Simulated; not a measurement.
**1T-HfO2 on HfC(111): work function and capacitance**

Aim: how a film of 1T-HfO2 changes the work function of HfC(111), and how thick it looks to a field.

Main program and level: unnamed code; plane-wave DFT, LDA, built-in PAW.

## 1. Set-up

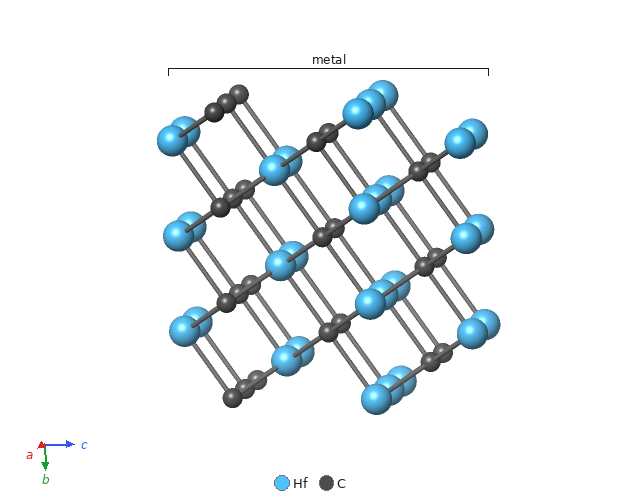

Start, viewed from the side, with the c axis across the page; hafnium blue, carbon dark grey. 2×3×1 cells are drawn. Some periodic images of atoms are drawn too.

The cell holds 7 atoms: 4 Hf and 3 C. Cell: a = 3.240 Å, b = 3.240 Å, c = 26.118 Å, α = 90.0°, β = 90.0°, γ = 120.0°. Vacuum lies along c.

## 2. The bare metal

The metal alone, strained to the film's lattice, gives the work function from which the change is counted. The dipole correction removes the false field that a one-sided slab makes across the periodic vacuum, so each face gets a flat vacuum level of its own.

The input, input.yaml:

```yaml
crystal:
  lattice:
    - [3.24, 0.0, 0.0]
    - [-1.62, 2.8059223083, 0.0]
    - [0.0, 0.0, 26.1179240803]
  atoms:
    - { symbol: Hf, position: [0.66666667, 0.33333333, 0.3445909396] }
    - { symbol: C, position: [0.0, 0.0, 0.3963939598] }
    - { symbol: Hf, position: [0.33333333, 0.66666667, 0.4481969799] }
    - { symbol: C, position: [0.66666667, 0.33333333, 0.5] }
    - { symbol: Hf, position: [0.0, 0.0, 0.5518030201] }
    - { symbol: C, position: [0.33333333, 0.66666667, 0.6036060402] }
    - { symbol: Hf, position: [0.66666667, 0.33333333, 0.6554090604] }
kpoints:
  mp_grid: { grid: [12, 12, 1] }
hamiltonian:
  xc: lda
scf:
  occupations: { method: fermi_dirac, width: 0.1 }
  convergence: { dr2_threshold: 1.0e-09 }
efield:
  axis: 3
  dipole_correction: true
  ramp_position: 0.97
  ramp_width: 0.06
relax:
  f_tol: 0.005
  max_steps: 90
  constraints: [{ sites: [0, 1, 2] }]
output:
  write_potential: true
  write_density: true
  volumetric_format: npy
```

On the command line:

```console
dft run input.yaml --threads 4 --pin off --max-ram 8192MiB --backend cpu --events-out ev --progress --plain --runs-dir out
```

Numbers of over 12 decimals in the logs are rounded to 6 here.

Output:

```text
Engine: dft, x86_64-unknown-linux-gnu
Pseudopotentials: kind: paw
Pseudopotential: Hf, paw, valence charge 26, recommended cutoff 420 eV (normal), Hf.paw
Pseudopotential: C, paw, valence charge 4, recommended cutoff 420 eV (normal), C.paw
Functional definition: SPW92
  exchange = slater_x
  correlation = pw_c
Crystal: 7 atoms, lattice volume = 237.443 Å³
Basis set: ecut = 420 eV, 4743 PW (Γ)
Bands: 70, of which v1, the nominal top of the filled ones, is band 58 counted from 1 (57 counted from 0)
Symmetry: 6 space group operations
k-points: 19 of 144 (time reversal used)
Non-local potential: Hf, projectors of the file, l = 0: 3, l = 1: 2, l = 2: 2, l = 3: 3
Non-local potential: C, projectors of the file, l = 0: 2, l = 1: 2, l = 2: 1
PAW form: soft (Blöchl's): semilocal exchange-correlation on the pseudo side does not see the compensation charge
PAW frozen core: Hf, regenerated for the run's functional, and the local potential with it (the file was generated under x = pbe(κ = 0.804, μ = 0.219515), c = pbe(β = 0.066725))
PAW frozen core: C, regenerated for the run's functional, and the local potential with it (the file was generated under x = pbe(κ = 0.804, μ = 0.219515), c = pbe(β = 0.066725))
PAW one-centre angular grid: Hf, 590 points (default); XC on 64 Gauss nodes
PAW one-centre angular grid: C, 110 points (default); XC on 64 Gauss nodes
Initial density: superposition of atomic densities (neutral atoms: chi_scale 0, normalization atom), corrected by the library's trained network
Initial wavefunctions: pseudopotential atomic-orbital guess
Functional: x = slater, c = lda
SCF iter   1: F=—  HF=-62640.016660 eV  |F-HF|=—  |Δ(HF+E_count)|=         —  Δρ=7.38e-3  dr2=2.20e0  ethr=1.77e-3  p=0.000 e·Å  D=1.12e-13 V/Å  ΔV_dip=-0.00 eV  dr2_dipole=1.47e-7  V_vac-E_F(+/−)=5.07/5.07 eV  ⟨swp⟩=7.1  Hψ=5227  notcnv=0  defer=11
efield: sawtooth ramp at fractional position 0.9700 (set: `efield.ramp_position`, or a place that a band, a saddle search or an elastic batch's reference lends), width 0.0600; the density the first Hamiltonian is built on has a dipole p = 0.000 e·Å; the dipole correction subtracts the counter field D = 1.12e-13 V/Å, which shifts the + side's vacuum level by -0.00 eV against the − side's; the planar-averaged density in the ramp window peaks in size at 4.0e-5 e/Å³
preconditioner: auto → LDOS  [metal: Δε(μ)=0.054 eV  Ē_g=17.128 eV  σ=0.100 eV  W_gap=0.13  n_scr=62 (ndim 8)  ℏωp=25.0 eV  f_vac=0.542  D(μ)=5.17/eV (n_scr^D=16)  β→1.0]
SCF iter   2: F=—  HF=-62639.878450 eV  |F-HF|=—  |Δ(HF+E_count)|=   1.38e-1  Δρ=3.99e-3  dr2=4.45e-2  ethr=1.77e-3  p=0.000 e·Å  D=2.09e-5 V/Å  ΔV_dip=-0.00 eV  dr2_dipole=8.51e-12  V_vac-E_F(+/−)=4.75/4.75 eV  ⟨swp⟩=2.4  Hψ=1728  notcnv=0  defer=40
SCF iter   3: F=—  HF=-62639.875274 eV  |F-HF|=—  |Δ(HF+E_count)|=   3.18e-3  Δρ=2.55e-3  dr2=2.37e-2  ethr=3.83e-5  p=0.000 e·Å  D=1.00e-5 V/Å  ΔV_dip=-0.00 eV  dr2_dipole=1.06e-7  V_vac-E_F(+/−)=4.76/4.76 eV  ⟨swp⟩=2.4  Hψ=2819  notcnv=0  defer=40
SCF iter   4: F=—  HF=-62639.868707 eV  |F-HF|=—  |Δ(HF+E_count)|=   6.57e-3  Δρ=5.78e-4  dr2=2.00e-3  ethr=2.04e-5  p=0.000 e·Å  D=6.35e-6 V/Å  ΔV_dip=-0.00 eV  dr2_dipole=9.36e-9  V_vac-E_F(+/−)=4.73/4.73 eV  ⟨swp⟩=2.0  Hψ=2396  notcnv=0  defer=40
SCF iter   5: F=—  HF=-62639.868516 eV  |F-HF|=—  |Δ(HF+E_count)|=   1.92e-4  Δρ=2.61e-4  dr2=2.51e-4  ethr=1.73e-6  p=0.000 e·Å  D=3.69e-6 V/Å  ΔV_dip=-0.00 eV  dr2_dipole=6.91e-10  V_vac-E_F(+/−)=4.71/4.71 eV  ⟨swp⟩=2.2  Hψ=2326  notcnv=0  defer=40
SCF iter   6: F=—  HF=-62639.868420 eV  |F-HF|=—  |Δ(HF+E_count)|=   9.59e-5  Δρ=8.58e-5  dr2=2.95e-5  ethr=2.16e-7  p=0.000 e·Å  D=1.86e-6 V/Å  ΔV_dip=-0.00 eV  dr2_dipole=2.85e-10  V_vac-E_F(+/−)=4.70/4.70 eV  ⟨swp⟩=2.7  Hψ=2591  notcnv=0  defer=40
SCF iter   7: F=—  HF=-62639.868432 eV  |F-HF|=—  |Δ(HF+E_count)|=   1.26e-5  Δρ=2.05e-5  dr2=1.29e-6  ethr=2.54e-8  p=0.000 e·Å  D=6.01e-7 V/Å  ΔV_dip=-0.00 eV  dr2_dipole=3.27e-12  V_vac-E_F(+/−)=4.69/4.69 eV  ⟨swp⟩=2.4  Hψ=2341  notcnv=0  defer=40
SCF iter   8: F=—  HF=-62639.868291 eV  |F-HF|=—  |Δ(HF+E_count)|=   1.42e-4  Δρ=9.87e-6  dr2=4.64e-7  ethr=1.11e-9  p=0.000 e·Å  D=2.30e-7 V/Å  ΔV_dip=-0.00 eV  dr2_dipole=2.68e-12  V_vac-E_F(+/−)=4.69/4.69 eV  ⟨swp⟩=2.5  Hψ=2664  notcnv=0  defer=40
SCF iter   9: F=—  HF=-62639.868291 eV  |F-HF|=—  |Δ(HF+E_count)|=   8.22e-8  Δρ=3.37e-6  dr2=2.13e-8  ethr=4.00e-10  p=0.000 e·Å  D=8.48e-8 V/Å  ΔV_dip=-0.00 eV  dr2_dipole=6.60e-13  V_vac-E_F(+/−)=4.69/4.69 eV  ⟨swp⟩=2.3  Hψ=2279  notcnv=0  defer=40
SCF iter  10: F=—  HF=-62639.868291 eV  |F-HF|=—  |Δ(HF+E_count)|=   3.43e-8  Δρ=1.45e-6  dr2=3.52e-9  ethr=1.83e-11  p=0.000 e·Å  D=3.54e-8 V/Å  ΔV_dip=-0.00 eV  dr2_dipole=1.29e-14  V_vac-E_F(+/−)=4.69/4.69 eV  ⟨swp⟩=3.4  Hψ=3260  notcnv=0  defer=40
SCF iter  11: F=-62639.868291 eV  HF=-62639.868291 eV  |F-HF|=1.25e-9  |Δ(HF+E_count)|=   6.88e-9  Δρ=5.89e-7  dr2=7.57e-10  ethr=1.00e-12  p=0.000 e·Å  D=1.79e-8 V/Å  ΔV_dip=-0.00 eV  dr2_dipole=8.86e-15  V_vac-E_F(+/−)=4.69/4.69 eV  ⟨swp⟩=11.8  Hψ=11261  notcnv=0
SCF 1 converged in 11 iterations: F = -62639.868291 eV  dr2 = 7.57e-10
  greatest PAW one-centre occupation: 0.998 electrons in one spin orbital (limit 2), on the Hf atom at site 0 (counted from 0), in its partial waves of l = 3
relax step   1: F+E_penalty+E_count = -62639.86829086 eV  Δ(F+E_penalty+E_count) = +0.000e0 eV  max|allowed force component| = 2.189e0 eV/Å  Δτ_max = 0.0000 Å  (11 SCF iters, accepted)
Initial density: handed on by an earlier stage of this run
Initial wavefunctions: those handed on with the density
iter 1 solved again at ethr=1.81e-4 eV; its pass at ethr=3.10e-3 eV (dr2=2.10e-1 eV) is discarded
SCF iter   1: F=—  HF=-62640.196604 eV  |F-HF|=—  |Δ(HF+E_count)|=         —  Δρ=8.17e-3  dr2=2.12e-1  ethr=1.81e-4  p=0.000 e·Å  D=1.94e-8 V/Å  ΔV_dip=-0.00 eV  dr2_dipole=1.03e-2  V_vac-E_F(+/−)=4.69/4.69 eV  ⟨swp⟩=1.8  Hψ=4623  notcnv=0  defer=38
efield: sawtooth ramp at fractional position 0.9700 (set: `efield.ramp_position`, or a place that a band, a saddle search or an elastic batch's reference lends), width 0.0600; the density the first Hamiltonian is built on has a dipole p = 0.000 e·Å; the dipole correction subtracts the counter field D = 1.94e-8 V/Å, which shifts the + side's vacuum level by -0.00 eV against the − side's; the planar-averaged density in the ramp window peaks in size at 1.5e-7 e/Å³
preconditioner: auto → LDOS  [metal: Δε(μ)=0.013 eV  Ē_g=17.086 eV  σ=0.100 eV  W_gap=0.03  n_scr=62 (ndim 8)  ℏωp=25.0 eV  f_vac=0.554  D(μ)=4.69/eV (n_scr^D=14)  β→1.0]
[...]
SCF iter  12: F=-62640.186878 eV  HF=-62640.186878 eV  |F-HF|=9.68e-10  |Δ(HF+E_count)|=   1.80e-9  Δρ=4.29e-7  dr2=9.86e-10  ethr=1.00e-12  p=-0.006 e·Å  D=-4.54e-3 V/Å  ΔV_dip=0.12 eV  dr2_dipole=3.65e-10  V_vac-E_F(+/−)=4.83/4.71 eV  ⟨swp⟩=11.5  Hψ=10945  notcnv=0
SCF 3 converged in 12 iterations: F = -62640.186878 eV  dr2 = 9.86e-10
relax step   3: F+E_penalty+E_count = -62640.18687786 eV  Δ(F+E_penalty+E_count) = -2.831e-2 eV  max|allowed force component| = 8.818e-1 eV/Å  Δτ_max = 0.1896 Å  (12 SCF iters, accepted)
[...]
relax step   4: F+E_penalty+E_count = -62640.22523361 eV  Δ(F+E_penalty+E_count) = -3.836e-2 eV  max|allowed force component| = 7.498e-2 eV/Å  Δτ_max = 0.0753 Å  (12 SCF iters, accepted)
[...]
relax step   5: F+E_penalty+E_count = -62640.22527567 eV  Δ(F+E_penalty+E_count) = -4.205e-5 eV  max|allowed force component| = 7.667e-2 eV/Å  Δτ_max = 0.0142 Å  (10 SCF iters, accepted)
SCF iter   1: F=—  HF=-62640.225796 eV  |F-HF|=—  |Δ(HF+E_count)|=         —  Δρ=3.74e-4  dr2=3.99e-3  ethr=3.58e-5  p=-0.007 e·Å  D=-5.08e-3 V/Å  ΔV_dip=0.13 eV  dr2_dipole=1.81e-3  V_vac-E_F(+/−)=4.83/4.69 eV  ⟨swp⟩=2.0  Hψ=1849  notcnv=0  defer=46
efield: sawtooth ramp at fractional position 0.9700 (set: `efield.ramp_position`, or a place that a band, a saddle search or an elastic batch's reference lends), width 0.0600; the density the first Hamiltonian is built on has a dipole p = -0.007 e·Å; the dipole correction subtracts the counter field D = -5.08e-3 V/Å, which shifts the + side's vacuum level by +0.13 eV against the − side's; the planar-averaged density in the ramp window peaks in size at 2.0e-7 e/Å³
preconditioner: auto → LDOS  [metal: Δε(μ)=0.017 eV  Ē_g=17.056 eV  σ=0.100 eV  W_gap=0.04  n_scr=62 (ndim 8)  ℏωp=25.0 eV  f_vac=0.556  D(μ)=4.64/eV (n_scr^D=14)  β→1.0]
SCF iter   2: F=—  HF=-62640.225722 eV  |F-HF|=—  |Δ(HF+E_count)|=   7.35e-5  Δρ=2.30e-4  dr2=2.28e-4  ethr=3.44e-6  p=-0.006 e·Å  D=-4.94e-3 V/Å  ΔV_dip=0.13 eV  dr2_dipole=7.52e-7  V_vac-E_F(+/−)=4.82/4.69 eV  ⟨swp⟩=2.0  Hψ=1654  notcnv=0  defer=46
SCF iter   3: F=—  HF=-62640.225705 eV  |F-HF|=—  |Δ(HF+E_count)|=   1.75e-5  Δρ=1.44e-4  dr2=8.29e-5  ethr=1.96e-7  p=-0.007 e·Å  D=-5.01e-3 V/Å  ΔV_dip=0.13 eV  dr2_dipole=1.70e-7  V_vac-E_F(+/−)=4.83/4.69 eV  ⟨swp⟩=2.9  Hψ=2389  notcnv=0  defer=46
SCF iter   4: F=—  HF=-62640.225686 eV  |F-HF|=—  |Δ(HF+E_count)|=   1.92e-5  Δρ=2.49e-5  dr2=6.07e-6  ethr=7.15e-8  p=-0.007 e·Å  D=-5.01e-3 V/Å  ΔV_dip=0.13 eV  dr2_dipole=1.37e-6  V_vac-E_F(+/−)=4.83/4.69 eV  ⟨swp⟩=2.0  Hψ=2066  notcnv=0  defer=46
SCF iter   5: F=—  HF=-62640.225531 eV  |F-HF|=—  |Δ(HF+E_count)|=   1.55e-4  Δρ=9.44e-6  dr2=7.15e-7  ethr=5.23e-9  p=-0.007 e·Å  D=-5.02e-3 V/Å  ΔV_dip=0.13 eV  dr2_dipole=1.57e-7  V_vac-E_F(+/−)=4.83/4.70 eV  ⟨swp⟩=2.0  Hψ=2051  notcnv=0  defer=46
SCF iter   6: F=—  HF=-62640.225531 eV  |F-HF|=—  |Δ(HF+E_count)|=   7.57e-8  Δρ=3.84e-6  dr2=5.47e-8  ethr=6.16e-10  p=-0.007 e·Å  D=-5.04e-3 V/Å  ΔV_dip=0.13 eV  dr2_dipole=2.04e-9  V_vac-E_F(+/−)=4.83/4.70 eV  ⟨swp⟩=2.0  Hψ=2221  notcnv=0  defer=46
SCF iter   7: F=—  HF=-62640.225531 eV  |F-HF|=—  |Δ(HF+E_count)|=   2.17e-8  Δρ=1.79e-6  dr2=1.66e-8  ethr=4.72e-11  p=-0.007 e·Å  D=-5.05e-3 V/Å  ΔV_dip=0.13 eV  dr2_dipole=2.86e-9  V_vac-E_F(+/−)=4.83/4.70 eV  ⟨swp⟩=2.1  Hψ=2355  notcnv=0  defer=46
SCF iter   8: F=—  HF=-62640.225531 eV  |F-HF|=—  |Δ(HF+E_count)|=   7.46e-9  Δρ=7.16e-7  dr2=1.08e-9  ethr=1.43e-11  p=-0.007 e·Å  D=-5.06e-3 V/Å  ΔV_dip=0.13 eV  dr2_dipole=9.40e-11  V_vac-E_F(+/−)=4.83/4.70 eV  ⟨swp⟩=2.2  Hψ=2372  notcnv=0  defer=46
SCF iter   9: F=-62640.225531 eV  HF=-62640.225531 eV  |F-HF|=2.18e-10  |Δ(HF+E_count)|=   2.13e-9  Δρ=2.77e-7  dr2=4.20e-10  ethr=1.00e-12  p=-0.007 e·Å  D=-5.06e-3 V/Å  ΔV_dip=0.13 eV  dr2_dipole=7.42e-11  V_vac-E_F(+/−)=4.83/4.70 eV  ⟨swp⟩=11.5  Hψ=11040  notcnv=0
SCF 6 converged in 9 iterations: F = -62640.225531 eV  dr2 = 4.20e-10
relax step   6: F+E_penalty+E_count = -62640.22553122 eV  Δ(F+E_penalty+E_count) = -2.556e-4 eV  max|allowed force component| = 2.145e-3 eV/Å  Δτ_max = 0.0062 Å  (9 SCF iters, accepted)
NSCF: frozen V_eff on 19 k-points
the band table was solved once a step of the walk had ended and its energy, with any forces and stress, was formed, with the checks that follow a solve (6392 applications of the Hamiltonian). They found nothing against the state; the energy, forces and stress were not computed again (output.eigenvalues in the input reference)
WARN: The output density's exchange-correlation potential varies sharply where the density is thin. Do not read a vacuum level from v_tot or v_xc, or from such a field of the output density. On a cell that repeats whose density bears no net charge and no dipole along the vacuum's axis use v_es (v_loc + v_h of the components); under efield.dipole_correction with no amplitude use v_es + v_field, which holds any externa [...]
SCF converged after 9 iterations
Free energy (F): -62640.225531 eV
Harris-Foulkes:  -62640.225531 eV  (|F-HF|=2.18e-10)
Internal energy: -62640.074843 eV  (E = F + TS)
E sigma→0 (E₀):  -62640.150187 eV
Entropy (-TS):   -0.150689 eV (-21.527 meV/atom)
Fermi energy:    5.539897 eV
Dipole field:    D = -0.005047 V/Å  (p = -0.006623 e·Å, saw-weighted, corrected)
Work function:   Φ+ = 4.8272 eV   Φ− = 4.6954 eV
Levels:          The Fermi level and band energies are counted from a zero that moves with the ramp; work functions are not
--- Per-component energies (eV) ---
  E_band       = -1346.283455
  E_kinetic    = 1966.765301
  E_local      = -243838.590104  (includes V_loc(G=0)·N_el)
  E_nonlocal   = -4845.241748
  E_hartree    = 120492.560280
  E_xc         = -1335.769929
  E_vxc        = -1247.567089  (∫ρ·V_xc dr)
  E_paw        = -27018.843895  (= ΣΔE_a)
  E_vpaw       = 5633.286520  (= ΣTr[D̂ρ^β])
  E_aug_tail   = 0.000018  (compensation charges beyond the density's cutoff)
  E_efield     = 0.000017  (sawtooth field / dipole correction)
  E_vefield    = -0.061180  (∫n·V_field dr)
  E_ewald      = 91929.027749
  E_core_change = 10.017468  (= ΣΔE_core)
  E_smearing   = -0.150689  (= −TS)
  E_closure    = -0.000000  (closes the sum)
  Σ components = -62640.225531   (vs F -62640.225531, Δ=0.00e0)
--- Forces (eV/Å), atoms counted from 1 ---
  atom   1  Hf    -0.00000000     0.00000000     2.39468636
  atom   2  C      0.00000000    -0.00000000    -1.78446187
  atom   3  Hf    -0.00000000     0.00000000    -0.60884609
  atom   4  C     -0.00000000     0.00000000    -0.00006544
  atom   5  Hf     0.00000000    -0.00000000    -0.00022129
  atom   6  C     -0.00000000     0.00000000    -0.00214545
  atom   7  Hf     0.00000000    -0.00000000     0.00121019
  max |Σ_I F_I| component: 1.56e-4 eV/Å
--- Band table (eV; the first three rows and the last of 19) ---
  k-point 0: bands = [... 54 lower, 4.4811, 4.4811, 4.7865, 5.0695, 6.2424, 6.6021, 6.6021, 7.6057, ... 8 higher]
  k-point 1: bands = [... 54 lower, 3.9775, 4.4045, 4.8802, 5.1031, 6.1309, 6.4530, 6.7569, 7.1606, ... 8 higher]
  k-point 2: bands = [... 54 lower, 3.4710, 4.2211, 4.8216, 5.0963, 5.4841, 6.5180, 6.8005, 7.2172, ... 8 higher]
  k-point 18: bands = [... 54 lower, 2.7314, 2.9705, 5.4703, 5.5441, 5.9412, 6.1920, 7.9331, 8.6414, ... 8 higher]
--- Relaxed structure (6 steps of the walk, 6 accepted, 0 SCFs on fresh bases) ---
  F+E_penalty+E_count = -62640.22553122 eV   max|allowed force component| = 2.145e-3 eV/Å
  atoms:
    - { symbol: Hf, position: [0.666667, 0.333333, 0.344591] }
    - { symbol: C, position: [5.2112509285377527e-17, 5.286776313154905e-17, 0.396394] }
    - { symbol: Hf, position: [0.333333, 0.666667, 0.448197] }
    - { symbol: C, position: [0.666667, 0.333333, 0.498054] }
    - { symbol: Hf, position: [5.38299015853947e-17, 5.2867763131549775e-17, 0.546046] }
    - { symbol: C, position: [0.333333, 0.666667, 0.601525] }
    - { symbol: Hf, position: [0.666667, 0.333333, 0.643926] }
```

Wall time 2.5 min (4 threads of AMD EPYC (Zen 3), shared host); peak memory 0.8 GiB; 8.2 min of CPU time.

Relaxation path:

| step | energy less that of the first step (eV) | largest force component (eV/Å) |
| --- | --- | --- |
| 1 | 0.0000 | 2.1887 |
| 2 | -0.2903 | 1.2015 |
| 3 | -0.3186 | 0.8818 |
| 4 | -0.3569 | 0.0750 |
| 5 | -0.3570 | 0.0767 |
| 6 | -0.3572 | 0.0021 |

Forces are held to the 6 operations that the run works with; a distortion that breaks them can't arise in this run.

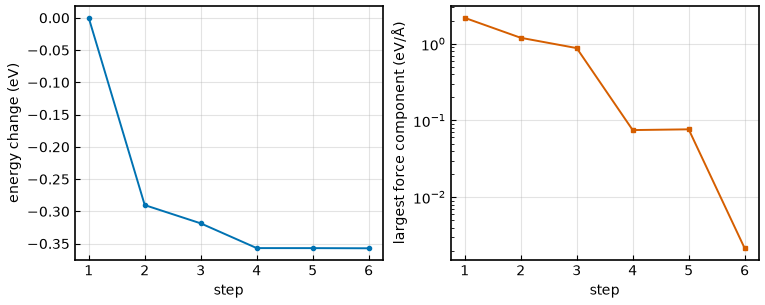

Energy and largest force along the relaxation.

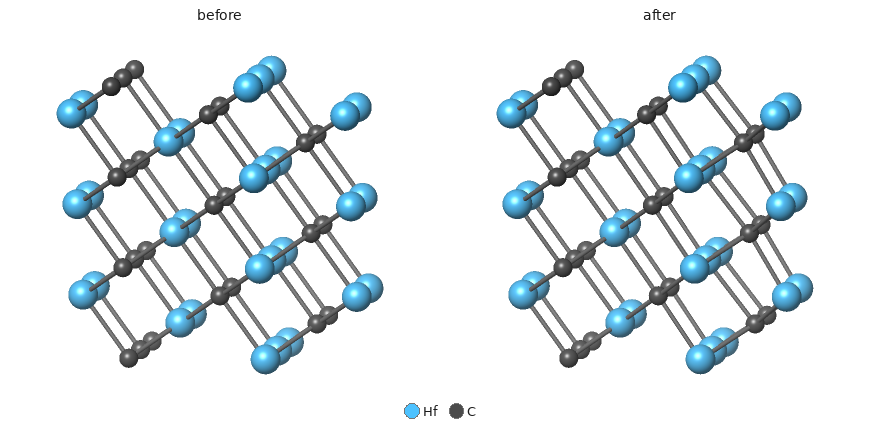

Before and after, at one scale.

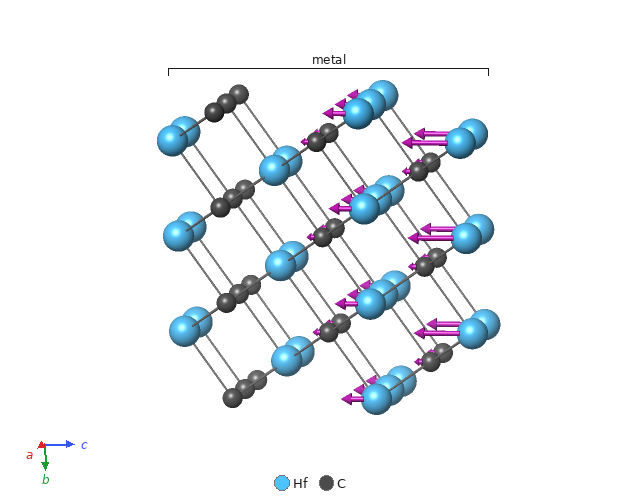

Displacements in the relaxation, exaggerated; the longest in the cell stands for 0.30 Å. 2×3×1 cells are drawn. Some periodic images of atoms are drawn too.

The atoms that moved most (Å):

| atom | dx | dy | dz | length |
| --- | --- | --- | --- | --- |
| Hf7 | 0.000 | 0.000 | -0.300 | 0.300 |
| Hf5 | 0.000 | 0.000 | -0.150 | 0.150 |
| C6 | 0.000 | 0.000 | -0.054 | 0.054 |
| C4 | 0.000 | 0.000 | -0.051 | 0.051 |

Numbers from this step:

| Quantity | Value |
| --- | --- |
| energy at zero smearing | -62640.1502 eV |
| work function, upper face | 4.827 eV |
| work function, lower face | 4.695 eV |
| dipole along the normal | -0.006623 e·Å |
| step between the vacuum levels | 0.1318 eV |

Running mean over 2.706 and then 5.419 Å of the planar mean; the ramp of the sawtooth is left out. Electron's electrostatic potential energy less the Fermi level against z:

| z (Å) | electron's electrostatic potential energy less the Fermi level (eV) |
| --- | --- |
| 4 | 4.58 |
| 6 | 2.19 |
| 8 | -2.69 |
| 10 | -7.36 |
| 12 | -9.05 |
| 14 | -9.31 |
| 16 | -7.39 |
| 18 | -2.48 |
| 20 | 2.64 |
| 22 | 4.74 |

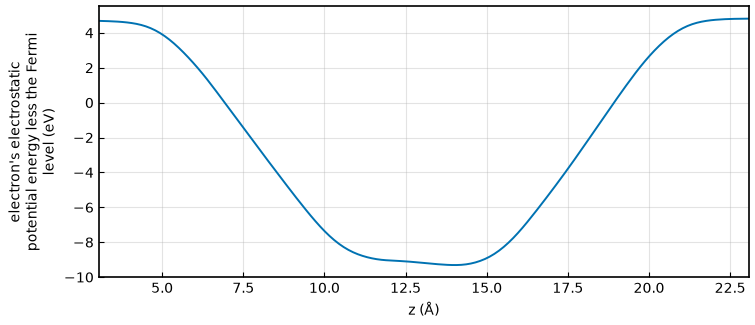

Electron's electrostatic potential energy less the Fermi level, plotted against z.

The relaxation took 6 steps and lowered the energy by 0.36 eV; the largest force on the free atoms ends at 0.0021 eV/Å.

The work function of the upper face is 4.83 eV.

(Continued in part 2 of 6.)

[Logs are printed without paths, hosts, clocks, repeated set-up lines and the standing remarks that a program may print on its own settings, such as how far it seeks lower states.]

[Hosts, paths, dates, database ids (printed as entryN), source tags and the programs' standing remarks are cut or masked in the printed files.]

[Maps of the electrostatic potential energy from the program leave out the sawtooth potential of an applied field or a dipole correction, so their vacuum need not be flat; planar profiles and work functions include it.]
